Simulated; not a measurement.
# λ, α²F and ρ(T) of Ag-Os-Os-Ag stack of (111) layers

How good a conductor is Ag-Os-Os-Ag stack of (111) layers when only phonons scatter, and how much computing does the answer need?

Program: an electronic-structure code. Level of theory: DFT PBE, scalar-relativistic, plane waves, PAW; PAW set soft_1. Results are calculated unless marked as measured.

### Step 1. The structure

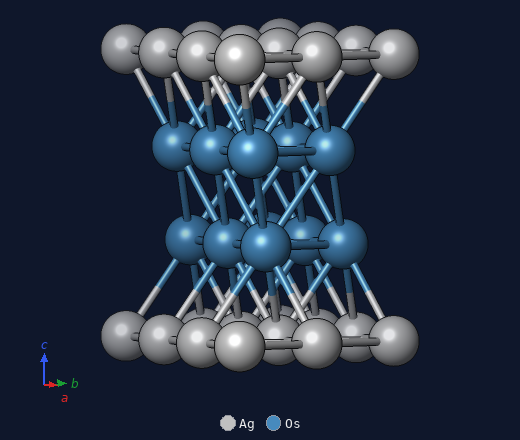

The starting structure, seen from the side, with the c axis up (silver light grey, osmium blue). 3×2×1 cells are drawn. Some periodic images of atoms are drawn too.

The cell holds 4 atoms: 2 Ag and 2 Os. Cell: a = 2.709 Å, b = 2.709 Å, c = 17.637 Å, α = 90.0°, β = 90.0°, γ = 120.0°. Vacuum lies along c.

### Step 2. Rough relaxation

Large forces or a large pressure at the start call for a first relaxation with loose thresholds.

input.yaml

```yaml
crystal:
  lattice:
    - [2.70946, 0.0, 0.0]
    - [-1.35473, 2.34646, 0.0]
    - [0.0, 0.0, 17.6368]
  atoms:
    - { symbol: Ag, position: [0.0, 0.0, 0.31184794] }
    - { symbol: Os, position: [0.33333333, 0.66666667, 0.43728265] }
    - { symbol: Os, position: [0.66666667, 0.33333333, 0.56271735] }
    - { symbol: Ag, position: [0.0, 0.0, 0.68815206] }
  periodic: [true, true, false]
kpoints:
  mp_grid: { grid: [9, 9, 1] }
hamiltonian:
  xc: pbe
  pseudopotentials: { kind: paw, paw: { folder: soft_1 } }
scf:
  occupations: { method: gaussian, width: 0.1 }
output:
  forces: true
  stress: true
  eigenvalues: true
relax:
  adjacent_minimum: "off"
  f_tol: 0.05
  max_steps: 80
  cell: { stress_2d_tol: 0.02 }
```

On the command line:

```
$ dft run input.yaml --threads 4 --pin off --max-ram 12288MiB --backend cpu --events-out ev --progress --plain --runs-dir out
```

Numbers of over 12 decimals in the logs are rounded to 6 here.

The log of the run:

```text
Warning: crystal.periodic: the lattice vector that does not repeat stood 0.000° off the slab's normal, 17.637 Å along it as the deck builds it. The run solves the slab on a vector along the normal, 37.074 Å long, with every atom where it was (on the deck's vector they left 11.00 Å outside them, and the widest stretch free of ions among them is 2.21 Å). A fractional position that the run reports is one of the run's ce [...]
The last accepted step is kept in <dir> (removed where the run ends without a failure and the disk answers)
crystal.periodic: the lattice vector that does not repeat stood 0.000° off the slab's normal, 17.637 Å along it as the deck builds it. The run solves the slab on a vector along the normal, 37.074 Å long, with every atom where it was (on the deck's vector they left 11.00 Å outside them, and the widest stretch free of ions among them is 2.21 Å). A fractional position that the run reports is one of the run's cell, which [...]
Engine: dft, aarch64-unknown-linux-gnu
Pseudopotentials: kind: paw
Pseudopotential: Ag, paw, valence charge 19, recommended cutoff 420 eV (normal), soft_1/Ag.paw
Pseudopotential: Os, paw, valence charge 16, recommended cutoff 420 eV (normal), soft_1/Os.paw
Functional definition: PBE
  parameter kappa = 0.804
  parameter beta = 0.066725
  exchange = pbe_x(kappa = kappa, mu = beta*pi^2/3)
  correlation = pbe_c(beta = beta)
Crystal: 4 atoms, lattice volume = 235.701 Å³
Basis set: ecut = 420 eV, 4653 PW (Γ), exchange–correlation on 40×40×500 points (8 copies of the dense FFT grid, shifted against one another)
Bands: 42, of which v1, the nominal top of the filled ones, is band 35 counted from 1 (34 counted from 0)
Symmetry: 12 space group operations
Space group: P-3m1 (ITA 164), of the structure as read, at distance tolerance 6.2e-5 Å
k-points: 12 of 81
Non-local potential: Ag, projectors of the file, l = 0: 3, l = 1: 2, l = 2: 2, l = 3: 1
Non-local potential: Os, projectors of the file, l = 0: 3, l = 1: 2, l = 2: 2, l = 3: 1
PAW form: soft (Blöchl's): semilocal exchange-correlation on the pseudo side does not see the compensation charge
PAW one-centre angular grid: Ag, 590 points (default); XC on 64 Gauss nodes
PAW one-centre angular grid: Os, 590 points (default); XC on 64 Gauss nodes
Initial density: superposition of atomic densities (neutral atoms: chi_scale 0, normalization atom)
Initial wavefunctions: pseudopotential atomic-orbital guess
Functional: x = pbe(κ = 0.804, μ = 0.219515), c = pbe(β = 0.066725)
SCF iter   1: F=—  HF=-37953.206321 eV  |F-HF|=—  |Δ(HF+E_count)|=         —  Δρ=5.29e-2  dr2=3.65e1  ethr=3.10e-3  ⟨swp⟩=17.0  Hψ=4127  notcnv=0  defer=1
preconditioner: auto → LDOS  [metal: Δε(μ)=0.080 eV  Ē_g=7.252 eV  σ=0.100 eV  W_gap=0.40  n_scr=26 (ndim 8)  ℏωp=14.9 eV  f_vac=0.718  D(μ)=2.43/eV (n_scr^D=16)  β→1.0]
SCF iter   2: F=—  HF=-37951.415246 eV  |F-HF|=—  |Δ(HF+E_count)|=    1.79e0  Δρ=2.68e-2  dr2=4.01e0  ethr=3.10e-3  ⟨swp⟩=3.9  Hψ=1324  notcnv=0  defer=23
SCF iter   3: F=—  HF=-37950.534230 eV  |F-HF|=—  |Δ(HF+E_count)|=   8.81e-1  Δρ=1.07e-2  dr2=8.28e-1  ethr=3.10e-3  ⟨swp⟩=3.8  Hψ=1330  notcnv=0  defer=17
SCF iter   4: F=—  HF=-37950.469646 eV  |F-HF|=—  |Δ(HF+E_count)|=   6.46e-2  Δρ=5.41e-3  dr2=1.09e-1  ethr=1.18e-3  ⟨swp⟩=3.3  Hψ=1080  notcnv=0  defer=18
SCF iter   5: F=—  HF=-37950.453328 eV  |F-HF|=—  |Δ(HF+E_count)|=   1.63e-2  Δρ=1.02e-3  dr2=4.35e-3  ethr=1.55e-4  ⟨swp⟩=3.2  Hψ=1153  notcnv=0  defer=18
SCF iter   6: F=—  HF=-37950.454194 eV  |F-HF|=—  |Δ(HF+E_count)|=   8.66e-4  Δρ=2.57e-4  dr2=2.64e-4  ethr=6.21e-6  ⟨swp⟩=3.3  Hψ=1047  notcnv=0  defer=18
SCF iter   7: F=—  HF=-37950.454285 eV  |F-HF|=—  |Δ(HF+E_count)|=   9.07e-5  Δρ=8.07e-5  dr2=3.02e-5  ethr=3.77e-7  ⟨swp⟩=3.6  Hψ=1150  notcnv=0  defer=18
SCF iter   8: F=—  HF=-37950.454196 eV  |F-HF|=—  |Δ(HF+E_count)|=   8.91e-5  Δρ=3.28e-5  dr2=3.85e-6  ethr=4.31e-8  ⟨swp⟩=3.3  Hψ=1099  notcnv=0  defer=18
SCF iter   9: F=—  HF=-37950.454199 eV  |F-HF|=—  |Δ(HF+E_count)|=   2.57e-6  Δρ=8.87e-6  dr2=2.11e-7  ethr=5.50e-9  ⟨swp⟩=3.5  Hψ=1091  notcnv=0  defer=18
SCF iter  10: F=-37950.454199 eV  HF=-37950.454199 eV  |F-HF|=1.43e-7  |Δ(HF+E_count)|=   5.68e-7  Δρ=2.98e-6  dr2=2.62e-8  ethr=1.43e-10  ⟨swp⟩=21.2  Hψ=3608  notcnv=0
SCF 1 converged in 10 iterations: F = -37950.454199 eV  dr2 = 2.62e-8
  greatest PAW one-centre occupation: 1.001 electrons in one spin orbital (limit 2), on the Ag atom at site 3 (counted from 0), in its partial waves of l = 0
relax step   1: F+E_penalty+E_count = -37950.45419928 eV  Δ(F+E_penalty+E_count) = +0.000e0 eV  max|allowed force component| = 3.144e0 eV/Å  Δτ_max = 0.0000 Å  P = +16.354 N/m  Ω = 235.701 Å³  fix = [c, alpha, beta]  reactions: c +0.000 N/m  (10 SCF iters, dr2 threshold 1.00e-7 eV, accepted)
Crystal: 4 atoms, lattice volume = 252.935 Å³
Basis set: ecut = 420 eV, 5007 PW (Γ), exchange–correlation on 40×40×500 points (8 copies of the dense FFT grid, shifted against one another)
Initial density: handed on by an earlier stage of this run
Initial wavefunctions: those handed on with the density
iter 1 solved again at ethr=1.03e-3 eV; its pass at ethr=3.10e-3 eV (dr2=7.18e-1 eV) is discarded
SCF iter   1: F=—  HF=-37951.106116 eV  |F-HF|=—  |Δ(HF+E_count)|=         —  Δρ=1.19e-2  dr2=6.93e-1  ethr=1.03e-3  ⟨swp⟩=2.0  Hψ=3817  notcnv=0
preconditioner: auto → LDOS  [metal: Δε(μ)=0.087 eV  Ē_g=7.256 eV  σ=0.100 eV  W_gap=0.45  n_scr=24 (ndim 8)  ℏωp=14.4 eV  f_vac=0.709  D(μ)=3.26/eV (n_scr^D=18)  β→1.0]
SCF iter   2: F=—  HF=-37951.128800 eV  |F-HF|=—  |Δ(HF+E_count)|=   2.27e-2  Δρ=1.41e-2  dr2=6.69e-1  ethr=9.91e-4  ⟨swp⟩=4.4  Hψ=1219  notcnv=0
SCF iter   3: F=—  HF=-37950.957343 eV  |F-HF|=—  |Δ(HF+E_count)|=   1.71e-1  Δρ=1.72e-3  dr2=3.48e-2  ethr=9.56e-4  ⟨swp⟩=2.9  Hψ=1113  notcnv=0  defer=21
SCF iter   4: F=—  HF=-37950.960257 eV  |F-HF|=—  |Δ(HF+E_count)|=   2.91e-3  Δρ=1.13e-3  dr2=4.24e-3  ethr=4.97e-5  ⟨swp⟩=3.4  Hψ=1126  notcnv=0  defer=21
SCF iter   5: F=—  HF=-37950.959239 eV  |F-HF|=—  |Δ(HF+E_count)|=   1.02e-3  Δρ=3.51e-4  dr2=1.93e-4  ethr=6.06e-6  ⟨swp⟩=3.5  Hψ=1094  notcnv=0  defer=21
SCF iter   6: F=—  HF=-37950.959272 eV  |F-HF|=—  |Δ(HF+E_count)|=   3.32e-5  Δρ=2.24e-4  dr2=1.35e-4  ethr=2.76e-7  ⟨swp⟩=3.1  Hψ=1132  notcnv=0  defer=21
SCF iter   7: F=—  HF=-37950.959237 eV  |F-HF|=—  |Δ(HF+E_count)|=   3.51e-5  Δρ=5.96e-5  dr2=6.67e-6  ethr=1.93e-7  ⟨swp⟩=3.5  Hψ=1077  notcnv=0  defer=21
SCF iter   8: F=—  HF=-37950.959236 eV  |F-HF|=—  |Δ(HF+E_count)|=   1.16e-6  Δρ=1.45e-5  dr2=5.63e-7  ethr=9.52e-9  ⟨swp⟩=3.5  Hψ=1149  notcnv=0  defer=21
[...]
SCF iter   5: F=—  HF=-37951.112679 eV  |F-HF|=—  |Δ(HF+E_count)|=   3.12e-5  Δρ=1.23e-4  dr2=4.51e-5  ethr=6.68e-7  ⟨swp⟩=3.1  Hψ=958  notcnv=0  defer=2
SCF iter   6: F=—  HF=-37951.112691 eV  |F-HF|=—  |Δ(HF+E_count)|=   1.23e-5  Δρ=1.03e-4  dr2=2.44e-5  ethr=6.45e-8  ⟨swp⟩=3.8  Hψ=1292  notcnv=0  defer=2
SCF iter   7: F=—  HF=-37951.112685 eV  |F-HF|=—  |Δ(HF+E_count)|=   5.87e-6  Δρ=1.67e-5  dr2=6.94e-7  ethr=3.48e-8  ⟨swp⟩=3.0  Hψ=944  notcnv=0  defer=2
SCF iter   8: F=-37951.112686 eV  HF=-37951.112686 eV  |F-HF|=7.88e-8  |Δ(HF+E_count)|=   9.83e-7  Δρ=8.37e-6  dr2=1.48e-7  ethr=5.71e-10  ⟨swp⟩=14.8  Hψ=3158  notcnv=0
SCF 3 converged in 8 iterations: F = -37951.112686 eV  dr2 = 1.48e-7
relax step   3: F+E_penalty+E_count = -37951.11268593 eV  Δ(F+E_penalty+E_count) = -1.534e-1 eV  max|allowed force component| = 7.759e-1 eV/Å  Δτ_max = 0.0969 Å  P = -2.487 N/m  Ω = 247.724 Å³  energy of the carried Pulay correction = -2.643e-3 eV  fix = [c, alpha, beta]  reactions: c -0.000 N/m  (8 SCF iters, dr2 threshold 4.00e-7 eV, accepted)
[...]
relax step   4: F+E_penalty+E_count = -37951.14604500 eV  Δ(F+E_penalty+E_count) = -3.336e-2 eV  max|allowed force component| = 2.403e-1 eV/Å  Δτ_max = 0.0956 Å  P = +2.252 N/m  Ω = 246.102 Å³  energy of the carried Pulay correction = -2.294e-3 eV  fix = [c, alpha, beta]  reactions: c +0.000 N/m  (7 SCF iters, dr2 threshold 4.00e-7 eV, accepted)
[...]
relax step   5: F+E_penalty+E_count = -37951.15194274 eV  Δ(F+E_penalty+E_count) = -5.898e-3 eV  max|allowed force component| = 8.717e-3 eV/Å  Δτ_max = 0.0204 Å  P = +0.107 N/m  Ω = 247.458 Å³  energy of the carried Pulay correction = -2.586e-3 eV  fix = [c, alpha, beta]  reactions: c +0.000 N/m  (6 SCF iters, dr2 threshold 4.00e-7 eV, accepted)
[...]
relax step   6: F+E_penalty+E_count = -37951.15195322 eV  Δ(F+E_penalty+E_count) = -1.048e-5 eV  max|allowed force component| = 4.439e-4 eV/Å  Δτ_max = 0.0020 Å  P = +0.003 N/m  Ω = 247.512 Å³  energy of the carried Pulay correction = -2.597e-3 eV  fix = [c, alpha, beta]  reactions: c +0.000 N/m  (5 SCF iters, dr2 threshold 1.04e-8 eV, accepted)
[...]
relax step   7: F+E_penalty+E_count = -37951.15410964 eV  Δ(F+E_penalty+E_count) = -2.156e-3 eV  max|allowed force component| = 1.206e-3 eV/Å  Δτ_max = 0.0000 Å  P = -0.038 N/m  Ω = 247.512 Å³  fix = [c, alpha, beta]  reactions: c -0.000 N/m  stress off target by 3.79e-2 N/m on what of the cell is left free  SCF on the basis re-selected at this cell (its energy is not comparable with the rows above)  (10 SCF iters)
[...]
relax step   8: F+E_penalty+E_count = -37951.15411664 eV  Δ(F+E_penalty+E_count) = -7.001e-6 eV  max|allowed force component| = 1.143e-4 eV/Å  Δτ_max = 0.0000 Å  P = +0.000 N/m  Ω = 247.478 Å³  energy of the carried Pulay correction = +5.920e-6 eV  fix = [c, alpha, beta]  reactions: c +0.000 N/m  (4 SCF iters, dr2 threshold 1.30e-9 eV, accepted)
iter 1 solved again at ethr=7.20e-8 eV; its pass at ethr=3.10e-3 eV (dr2=5.04e-5 eV) is discarded
SCF iter   1: F=—  HF=-37951.154151 eV  |F-HF|=—  |Δ(HF+E_count)|=         —  Δρ=6.07e-7  dr2=3.63e-9  ethr=7.20e-8  ⟨swp⟩=7.5  Hψ=6390  notcnv=0
eigensolver tolerance schedule: the retry pair's looser diagonalisation over-reported the residual by 13893.33 of it (diagonalisation noise at 0.48 of the residual, at the tolerance the schedule requests for it); recorded, not acted on — ethr = c·dr2/N_el stays at c = 1.0e-1
SCF iter   2: F=—  HF=-37951.154112 eV  |F-HF|=—  |Δ(HF+E_count)|=   3.90e-5  Δρ=7.00e-7  dr2=3.84e-9  ethr=5.18e-12  ⟨swp⟩=7.2  Hψ=2477  notcnv=0
SCF iter   3: F=—  HF=-37951.154112 eV  |F-HF|=—  |Δ(HF+E_count)|=   1.10e-9  Δρ=2.55e-7  dr2=2.50e-10  ethr=5.18e-12  ⟨swp⟩=2.2  Hψ=725  notcnv=0
SCF iter   4: F=—  HF=-37951.154112 eV  |F-HF|=—  |Δ(HF+E_count)|=  5.82e-11  Δρ=1.35e-7  dr2=1.58e-10  ethr=1.00e-12  ⟨swp⟩=2.6  Hψ=830  notcnv=0
SCF iter   5: F=—  HF=-37951.154112 eV  |F-HF|=—  |Δ(HF+E_count)|=  6.55e-11  Δρ=4.63e-8  dr2=2.48e-11  ethr=1.00e-12  ⟨swp⟩=1.2  Hψ=520  notcnv=0
SCF iter   6: F=—  HF=-37951.154112 eV  |F-HF|=—  |Δ(HF+E_count)|=  6.55e-11  Δρ=1.85e-8  dr2=3.45e-12  ethr=1.00e-12  ⟨swp⟩=1.3  Hψ=562  notcnv=0
SCF iter   7: F=-37951.154112 eV  HF=-37951.154112 eV  |F-HF|=1.46e-10  |Δ(HF+E_count)|=  7.28e-12  Δρ=1.85e-8  dr2=2.28e-12  ethr=1.00e-12  ⟨swp⟩=15.8  Hψ=3762  notcnv=0
SCF 9 converged in 7 iterations: F = -37951.154112 eV  dr2 = 2.28e-12
relax step   9: F+E_penalty+E_count = -37951.15411168 eV  Δ(F+E_penalty+E_count) = +4.965e-6 eV  max|allowed force component| = 1.202e-4 eV/Å  Δτ_max = 0.0000 Å  P = +0.000 N/m  Ω = 247.478 Å³  fix = [c, alpha, beta]  reactions: c +0.000 N/m  stress off target by 8.53e-5 N/m on what of the cell is left free  SCF on the basis re-selected at this cell (its energy is not comparable with the rows above)  (7 SCF iters)
basis re-selected at this cell: Δ(F+E_penalty+E_count) = +4.965e-6 eV, ΔP = +0.000 N/m vs the last step (what re-selecting the basis moved, of the pressure what is left beyond the Pulay correction that the steps carried, after the strain that the cell walked since its last selection, with what the two solves' SCF thresholds leave and, on support functions, any second-order correction that the steps lacked; it is no m [...]
SCF converged after 7 iterations
Free energy (F): -37951.154112 eV
Harris-Foulkes:  -37951.154112 eV  (|F-HF|=1.46e-10)
Internal energy: -37951.136054 eV  (E = F + TS)
E sigma→0 (E₀):  -37951.145083 eV
Entropy (-TS):   -0.018058 eV (-4.515 meV/atom)
Fermi energy:    -4.631300 eV
--- Per-component energies (eV) ---
  E_band       = -2398.835086
  E_kinetic    = 1916.547241
  E_local      = -416034.365901  (includes V_loc(G=0)·N_el)
  E_nonlocal   = 456.711438
  E_hartree    = 206827.406380
  E_xc         = -783.758830
  E_vxc        = -892.238606  (∫ρ·V_xc dr)
  E_paw        = -26005.327302  (= ΣΔE_a)
  E_vpaw       = -1500.303252  (= ΣTr[D̂ρ^β])
  E_aug_tail   = 0.001695  (compensation charges beyond the density's cutoff)
  E_ewald      = 195671.649224
  E_smearing   = -0.018058  (= −TS)
  E_closure    = 0.000000  (closes the sum)
  Σ components = -37951.154112   (vs F -37951.154112, Δ=0.00e0)
--- Forces (eV/Å), atoms counted from 1 ---
  atom   1  Ag     0.00000000     0.00000000     0.00010889
  atom   2  Os    -0.00000000    -0.00000000    -0.00012017
  atom   3  Os    -0.00000000     0.00000000     0.00012017
  atom   4  Ag     0.00000000    -0.00000000    -0.00010889
  max |Σ_I F_I| component: 2.31e-18 eV/Å
--- 2D stress c σ (N/m, compression-positive) ---
        0.000085       0.000000      -0.000000
        0.000000       0.000085      -0.000000
       -0.000000      -0.000000       0.000000
  P = ½ c Tr σ = 0.0001 N/m
--- Band table (eV; the first three rows and the last of 12) ---
  k-point 0: bands = [... 31 lower, -7.4701, -7.2115, -7.2115, -6.7075, -5.5588, -4.8009, -4.8009, -4.4315, ... 3 higher]
  k-point 1: bands = [... 31 lower, -7.3881, -7.2125, -6.9532, -6.7734, -5.4758, -4.8631, -4.8483, -4.3578, ... 3 higher]
  k-point 2: bands = [... 31 lower, -7.4755, -6.8529, -6.7289, -5.9776, -5.8577, -4.5799, -4.2483, -3.1058, ... 3 higher]
  k-point 11: bands = [... 31 lower, -6.9650, -6.5286, -4.3689, -3.6280, -3.6280, 0.2797, 0.2797, 1.1184, ... 3 higher]
--- Relaxed structure (7 steps of the walk, 7 accepted, 2 SCFs on fresh bases) ---
  F+E_penalty+E_count = -37951.15411168 eV   max|allowed force component| = 1.202e-4 eV/Å   (the final SCF, on the basis selected at the relaxed cell)
  cell:  # Å, volume = 247.4780 Å³
    - [2.776327, 0.0, 0]
    - [-1.388163, 2.404370, 0]
    - [0, 0, 37.073601007232]
  atoms:
    - { symbol: Ag, position: [-9.309121655611796e-18, -2.6597490444605185e-18, 0.143805] }
    - { symbol: Os, position: [0.333333, 0.666667, 0.210698] }
    - { symbol: Os, position: [0.666667, 0.333333, 0.265026] }
    - { symbol: Ag, position: [9.309121655611796e-18, 2.6597490444605193e-18, 0.331919] }
```

It took 30 s on 4 threads of Arm Neoverse V1, shared host; peak memory 0.65 GiB.

Relaxation path:

```
step  energy less that of the first step (eV)  largest force component (eV/Å)  volume (Å³)
   1                                   0.0000                          3.1438       235.70
   2                                  -0.5050                          2.8663       252.94
   3                                  -0.6585                          0.7759       247.72
   4                                  -0.6918                          0.2403       246.10
   5                                  -0.6977                          0.0087       247.46
   6                                  -0.6978                          0.0004       247.51
  7*                                  -0.6999                          0.0012       247.51
   8                                  -0.6999                          0.0001       247.48
  9*                                  -0.6999                          0.0001       247.48
```

Relaxation steps marked * repeat the geometry before them on a plane-wave basis chosen anew for their cell, so energy and pressure can jump there.

Forces are held to the 12 operations that the run works with; a distortion that breaks them can't arise in this run.

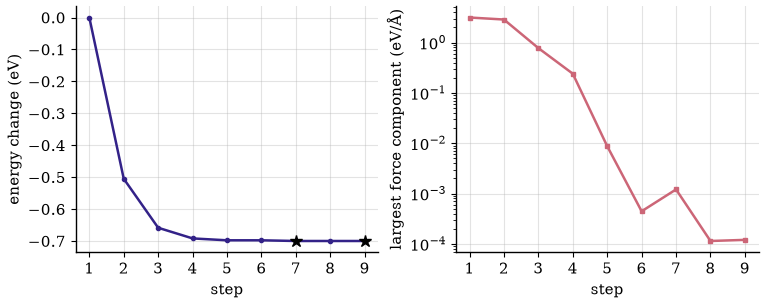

Energy and largest force along the relaxation. Stars mark steps on a basis chosen anew.

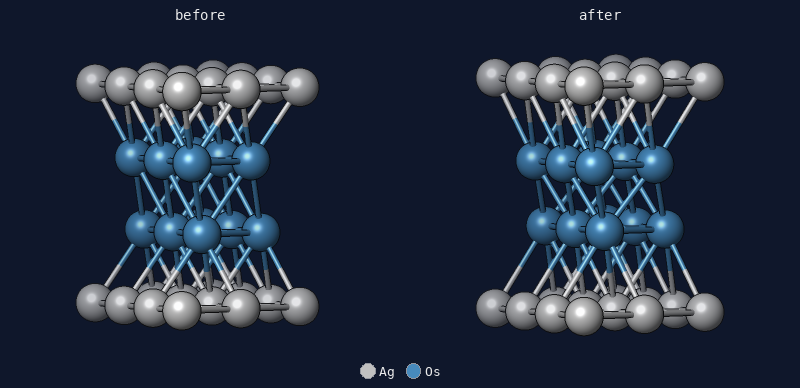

The structure before and after the relaxation, drawn at the same scale.

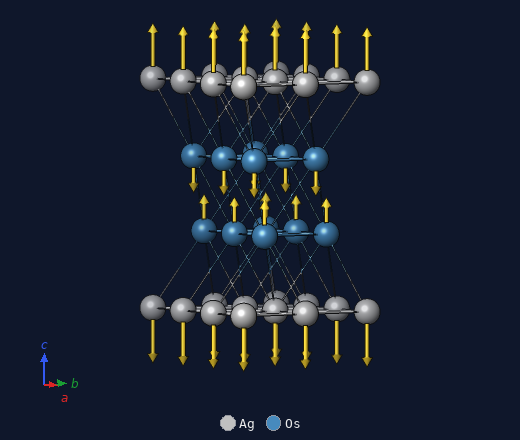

Displacements in the relaxation, exaggerated, measured against the changing cell; the longest in the cell stands for 0.17 Å. 3×2×1 cells are drawn. Some periodic images of atoms are drawn too.

```
cell as run  before  after  change
      a (Å)   2.709  2.776  +2.5 %
      b (Å)   2.709  2.776  +2.5 %
```

The atoms that moved most (Å, along periodic axes as changes of fractional coordinates times the final cell, across vacuum about the mean position):

| atom | dx | dy | dz | length |
| --- | --- | --- | --- | --- |
| Ag4 | 0.000 | 0.000 | 0.169 | 0.169 |
| Ag1 | 0.000 | 0.000 | -0.169 | 0.169 |
| Os3 | 0.000 | 0.000 | -0.099 | 0.099 |
| Os2 | 0.000 | 0.000 | 0.099 | 0.099 |

Final coordinates:

```xyz
4
Lattice="2.7763 0.0000 0.0000 -1.3882 2.4044 0.0000 0.0000 0.0000 37.0736" Properties=species:S:1:pos:R:3
Ag    0.0000    0.0000    5.3314
Os    0.0000    1.6029    7.8113
Os    1.3882    0.8015    9.8255
Ag    0.0000    0.0000   12.3054
```

Numbers from this step:

- metallic on mesh: yes
- gap on the k-mesh: 0 eV

The relaxation ends with a largest force component of 1.2e-4 eV/Å.

(Part 1 of 4 ends here.)

[Logs are printed without paths, hosts, clocks, repeated set-up lines and the standing remarks that a program may print on its own settings, such as how far it seeks lower states.]

[Hosts, paths, dates, database ids (printed as entryN), source tags and the programs' standing remarks are cut or masked in the printed files.]
